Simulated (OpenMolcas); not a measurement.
**Single-point calculation of InHCl₂ (charge +1) (part 1 of 2)**

- system: InHCl₂, charge +1, multiplicity 2
- method: HF/3-21G, UHF (OpenMolcas 26.06)

The geometry is that of the parent species in another charge or spin state. The geometry comes from this level: GFN2-xTB.

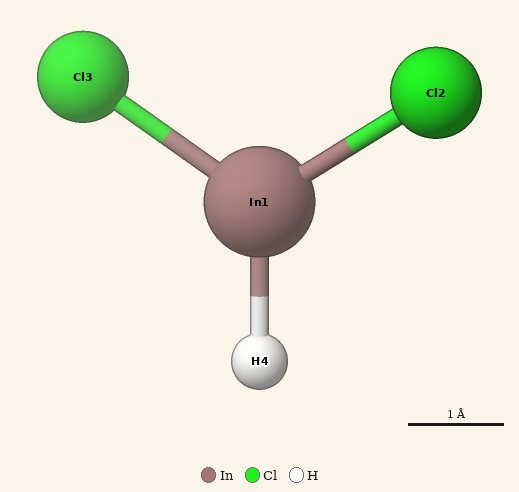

Figure 1. The structure (ball-and-stick view, seen at a tilt; atoms are numbered from 1 in the order of the input). Sticks mark near contacts.

Input file
```
>>> EXPORT MOLCAS_PRINT=2
&GATEWAY
BasLib=$CurrDir
Coord
4
angstrom
In      -0.101990      -0.171200       0.000100
Cl       2.182270      -0.073550       0.013530
Cl      -1.103820       1.883910      -0.015020
H       -0.976460      -1.639160       0.001390
Basis=3-21G
Group=NoSym
&SEWARD
&SCF
UHF
Charge=1
Spin=2
Thresholds=1e-10 1e-07 1e-07 1e-05
PrOrbitals=1 1
```

Launch command:
```bash
export MOLCAS_MEM=1860
pymolcas calc.input > calc.log
```

Output
```
--- Start Module: gateway ---

                                              &GATEWAY

                       available to each process: 1.9 GB of memory, 1 thread

 Basis Set     1 Label: IN.3-21G
 Basis set is read from library:.
 basistype.tbl is not found

 Basis Set     2 Label: CL.3-21G
 Basis set is read from library:.
 basistype.tbl is not found

 Basis Set     3 Label: H.3-21G
 Basis set is read from library:.
 basistype.tbl is not found

++    Symmetry information:
      ---------------------

                    Character Table for C1

                             E
                    a        1  x, y, xy, Rz, z, xz, Ry, yz, Rx, I
--

++    Basis set information:
      ----------------------

      Basis set label: IN.3-21G.........

      Electronic valence basis set:
      ------------------
      Associated Effective Charge  49.000000 au
      Associated Actual Charge     49.000000 au
      Nuclear Model: Point charge

      Shell  nPrim  nBasis  Cartesian Spherical Contaminant
         s      15       6        X
         p      12       5        X
         d       6       2                 X

      Basis set label: CL.3-21G.........

      Electronic valence basis set:
      ------------------
      Associated Effective Charge  17.000000 au
      Associated Actual Charge     17.000000 au
      Nuclear Model: Point charge

      Shell  nPrim  nBasis  Cartesian Spherical Contaminant
         s       9       4        X
         p       6       3        X

      Basis set label: H.3-21G.........

      Electronic valence basis set:
      ------------------
      Associated Effective Charge   1.000000 au
      Associated Actual Charge      1.000000 au
      Nuclear Model: Point charge

      Shell  nPrim  nBasis  Cartesian Spherical Contaminant
         s       3       2        X
--

++    Molecular structure info:
      -------------------------

                    ************************************************
                    **** Cartesian Coordinates / bohr, angstrom ****
                    ************************************************

     Center  Label                x              y              z                     x              y              z
        1      IN1             -0.192733      -0.323521       0.000189             -0.101990      -0.171200       0.000100
        2      CL2              4.123893      -0.138989       0.025568              2.182270      -0.073550       0.013530
        3      CL3             -2.085917       3.560074      -0.028384             -1.103820       1.883910      -0.015020
        4      H4              -1.845242      -3.097563       0.002627             -0.976460      -1.639160       0.001390

                    ***************************************
                    *    InterNuclear Distances / bohr    *
                    ***************************************

               1 IN1           2 CL2           3 CL3           4 H4
    1 IN1      0.000000
    2 CL2      4.320643        0.000000
    3 CL3      4.320564        7.228259        0.000000
    4 H4       3.228948        6.662151        6.662058        0.000000

                    *******************************************
                    *    InterNuclear Distances / angstrom    *
                    *******************************************

               1 IN1           2 CL2           3 CL3           4 H4
    1 IN1      0.000000
    2 CL2      2.286386        0.000000
    3 CL3      2.286344        3.825030        0.000000
    4 H4       1.708685        3.525458        3.525409        0.000000
--

            Nuclear Potential Energy            445.85496928 au

--- Stop Module: gateway /rc=_RC_ALL_IS_WELL_ ---

--- Start Module: seward ---

                                              &SEWARD

                       available to each process: 1.9 GB of memory, 1 thread

               SEWARD will generate:
                  Multipole Moment integrals up to order  2
                  Kinetic Energy integrals
                  Nuclear Attraction integrals (point charge)
                  One-Electron Hamiltonian integrals
                  Velocity integrals
                  Orbital angular momentum around (  0.2543   0.4269  -0.0004 )
                  Velocity quadrupole around (  0.2543   0.4269  -0.0004 )
                  Two-Electron Repulsion integrals

                   Integrals are discarded if absolute value <: 1.00E-14
                   Integral cutoff threshold is set to       <: 1.00E-16

            Nuclear Potential Energy            445.85496928 au

      Basis set specifications :
      Symmetry species         a
      Basis functions           59

--- Stop Module: seward /rc=_RC_ALL_IS_WELL_ ---
--- Module seward spent 1 second ---

--- Start Module: scf ---

                                                &SCF

                       available to each process: 1.9 GB of memory, 1 thread

++    Input section:
      --------------

      Header of the integral files:

      Cartesian coordinates in angstrom:
      -----------------------------------------------------
      No.  Label        X            Y            Z
      -----------------------------------------------------
       1   IN1       -0.10199000  -0.17120000   0.00010000
       2   CL2        2.18227000  -0.07355000   0.01353000
       3   CL3       -1.10382000   1.88391000  -0.01502000
       4   H4        -0.97646000  -1.63916000   0.00139000
      -----------------------------------------------------
      Nuclear repulsion energy =  445.85496928
--

++    Orbital specifications:
      -----------------------

      Symmetry species               1
                                     a
      Frozen orbitals                0
      Start temperature = 0.500
      End temperature   = 0.010
      Temperature Factor= 0.460
      Deleted orbitals               0
      Total number of orbitals      59
      Number of basis functions     59
--

      Molecular charge                           1.000

++    Optimization specifications:
      ----------------------------

      SCF Algorithm: Conventional USCF
      D(i)-D(i-1) density differences are used
      Number of density matrices in core                 5
      Maximum number of NDDO SCF iterations            400
      Maximum number of HF SCF iterations              400
      Threshold for SCF energy change             1.00E-10
      Threshold for density matrix                1.00E-07
      Threshold for Fock matrix                   1.00E-07
      Threshold for linear dependence             1.00E-09
      Threshold at which DIIS is turned on        1.50E-01
      Maximum depth in the DIIS procedure                5
      Maximum depth in the BFGS Hessian update          30
      Threshold at which QNR/C2DIIS is turned on  7.50E-02
      Threshold for Norm(delta) (QNR/C2DIIS)      1.00E-05
      All orbitals punched on: UHFORB
--

      Input vectors read from INPORB
      Orbital file label: *Guess orbitals

++ Convergence information
                               UHF SCF        iterations: Energy and convergence statistics

Iter     Tot. SCF        One-elec.       Two-elec.     Energy      Max Dij or  Max Fij      DNorm      TNorm      AccCon     Time
         Energy          Energy          Energy        Change      Delta Norm                                                in Sec.

 The total and one-electron energies are shifted by a value of      6000. a.u.

   1  -625.411547221 -3987.217107831  2915.950591334   0.00E+00    1.43E-01*   1.91E+01*    1.74E+01   5.92E+02   None         0.
   2  -627.546870748 -4032.299049888  2958.897209864  -2.14E+00*   2.31E-01*   1.76E-01*    4.25E+00   5.96E+02   EDIIS        0.
   3  -629.027817422 -4024.742909048  2949.860122351  -1.48E+00*   5.07E-02*   5.27E-02*    3.07E+00   5.96E+02   EDIIS        0.
   4  -629.464789862 -4026.910601526  2951.590842389  -4.37E-01*   1.72E-01*   4.33E-02*    1.15E+00   5.96E+02   EDIIS        0.
   5  -629.515674783 -4026.391418809  2951.020774751  -5.09E-02*   3.65E-02*   2.53E-02*    5.69E-01   5.96E+02   EDIIS        0.
   6  -629.588343060 -4026.915953076  2951.472640741  -7.27E-02*   1.18E-01*   3.70E-02*    7.50E-01   5.96E+02   EDIIS        0.
   7  -629.599509735 -4026.657307138  2951.202828128  -1.12E-02*   4.99E-02*   1.55E-02*    3.40E-01   5.96E+02   EDIIS        0.
   8  -629.601657532 -4026.950195047  2951.493568240  -2.15E-03*   2.93E-02*   6.63E-03*    1.61E-01   5.96E+02   EDIIS        0.

       Fermi aufbau procedure completed!
      nOcc(alpha)=   42
      nOcc(beta) =   41
```

The OpenMolcas run behind this (4 atoms in its input) took 6 s of wall time on one thread of AMD EPYC 7R13 (Zen 3). The host was shared, so the time is rough.
